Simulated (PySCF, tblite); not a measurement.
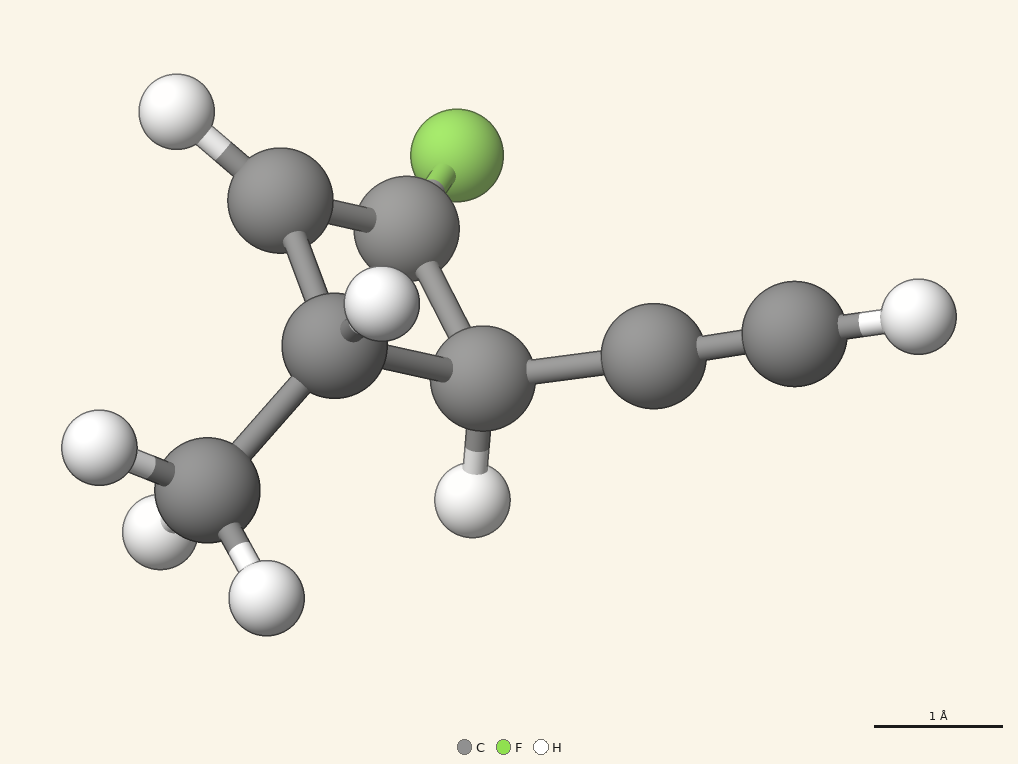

The computed structure is the end point of a GFN2-xTB optimisation. A GFN2-xTB frequency run at this geometry shows a minimum.

What does the picture show?

Formula C₇H₇F. SMILES: `C#C[C@@H]1C(F)=C[C@H]1C`. Independent rings (smallest set): 1 of 4 members. Among its groups: alkene, alkyne, C–F bond. The point group is C1. Coordination, clear cases only: 2 C linear; 1 C trigonal planar; 1 C tetrahedral.

The parts below concern this one geometry. Atoms keep their numbers from picture to picture.

### Geometry

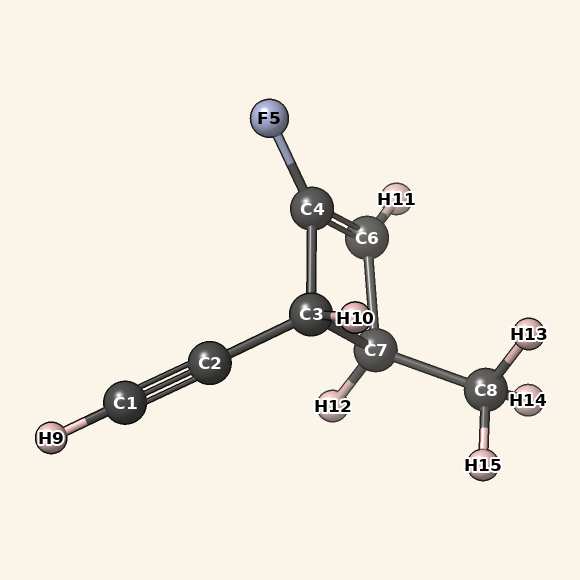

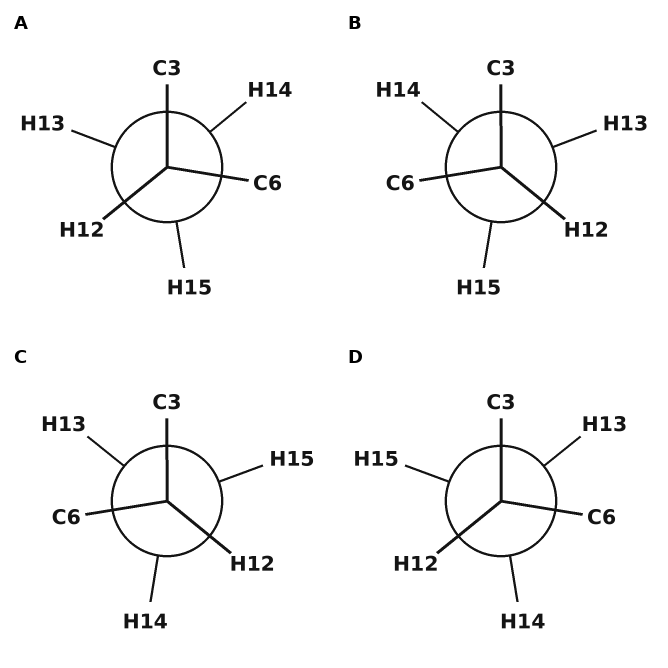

Atoms fade into the background with distance from the viewer. Bonds that would overlap in a projection are set slightly apart. A GFN2-xTB frequency run at this geometry shows a minimum.

Which Newman projection shows the view along C7–C8, with C7 in front?

Answer. C. The torsion angle C3–C7–C8–H13 is −51°, synclinal (gauche).

### Ring current

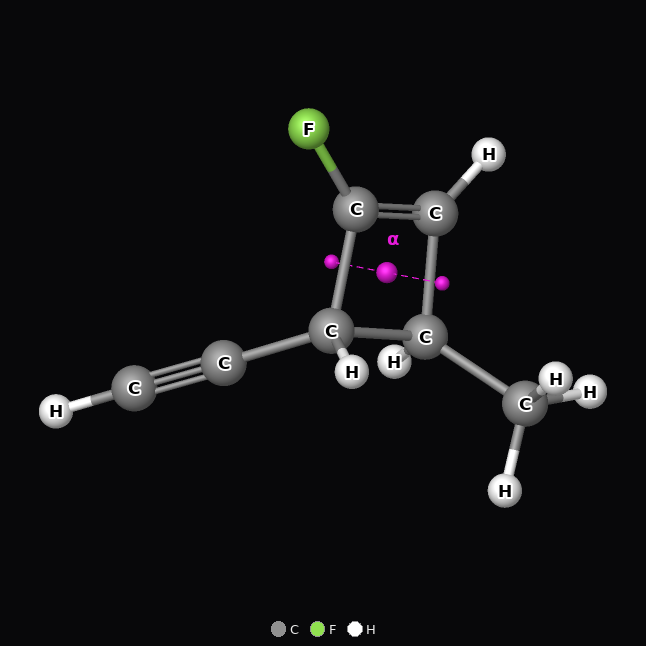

The small points mark where nucleus-independent chemical shifts (NICS) were computed: at the centre of each lettered ring and 1 Å above and below it. A GFN2-xTB frequency run at this geometry shows a minimum. Properties computed with GIAO PBE0/pcSseg-1 NMR shielding, non-relativistic, gas phase (PySCF 2.14.0).

Give NICS(0), NICS(1) and the out-of-plane component NICS(1)zz for each ring (means of the two sides).

```json
{"ring": "α", "members": "C4", "NICS(0)": "−9.2", "NICS(1)": "−3.4", "NICS(1)zz": "−1.7"}
```

Values in ppm.

### NMR shielding

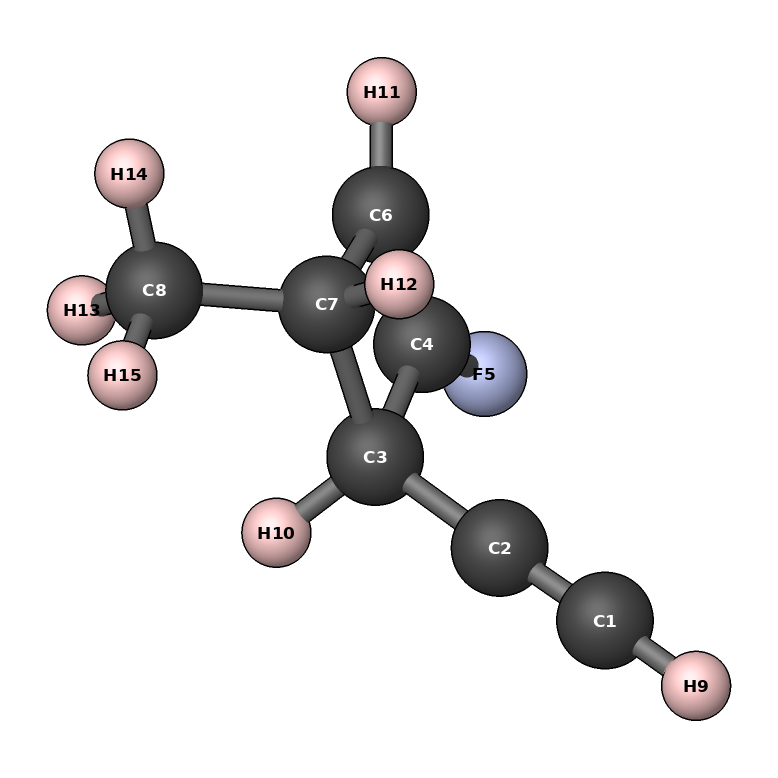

A GFN2-xTB frequency run at this geometry shows a minimum. Properties computed with GIAO PBE0/pcSseg-1 NMR shielding, non-relativistic, gas phase (PySCF 2.14.0). Principal shieldings σ11 ≤ σ22 ≤ σ33, span Ω = σ33 − σ11, skew κ = 3(σiso − σ22)/Ω.

Which C atom has the most anisotropic shielding?

Answer. C2, with a span of 299 ppm.

Give the shielding tensors of the C atoms.

```json
{"atom": "C1", "σ11": "36.9", "σ22": "43.7", "σ33": "241.9", "σiso": "107.5", "Ω": "205.1", "κ": "0.93"}
{"atom": "C2", "σ11": "−0.2", "σ22": "6.3", "σ33": "298.7", "σiso": "101.6", "Ω": "298.9", "κ": "0.96"}
{"atom": "C3", "σ11": "130.9", "σ22": "137.4", "σ33": "157.2", "σiso": "141.8", "Ω": "26.3", "κ": "0.50"}
{"atom": "C4", "σ11": "−77.1", "σ22": "67.7", "σ33": "81.0", "σiso": "23.9", "Ω": "158.1", "κ": "−0.83"}
{"atom": "C6", "σ11": "−12.1", "σ22": "85.6", "σ33": "129.4", "σiso": "67.7", "Ω": "141.6", "κ": "−0.38"}
{"atom": "C7", "σ11": "120.6", "σ22": "148.4", "σ33": "174.1", "σiso": "147.7", "Ω": "53.5", "κ": "−0.04"}
{"atom": "C8", "σ11": "149.3", "σ22": "162.5", "σ33": "185.8", "σiso": "165.9", "Ω": "36.6", "κ": "0.27"}
```

Shieldings and span in ppm.

### Electronic properties

A GFN2-xTB frequency run at this geometry shows a minimum. Properties computed with PBE0/pcSseg-1, gas phase (PySCF 2.14.0).

Computed properties:

- dipole moment: 1.81 D
- HOMO energy (Kohn–Sham orbital): −7.40 eV
- LUMO energy (Kohn–Sham orbital): 0.32 eV
- HOMO–LUMO gap: 7.72 eV

Wall time with 15 atoms in the input: PBE0/pcSseg-1 NMR shielding in PySCF, 50 s, on one thread of Arm Neoverse N1. Time covers all that its run computed. The hosts were shared with other jobs, which can slow a run.
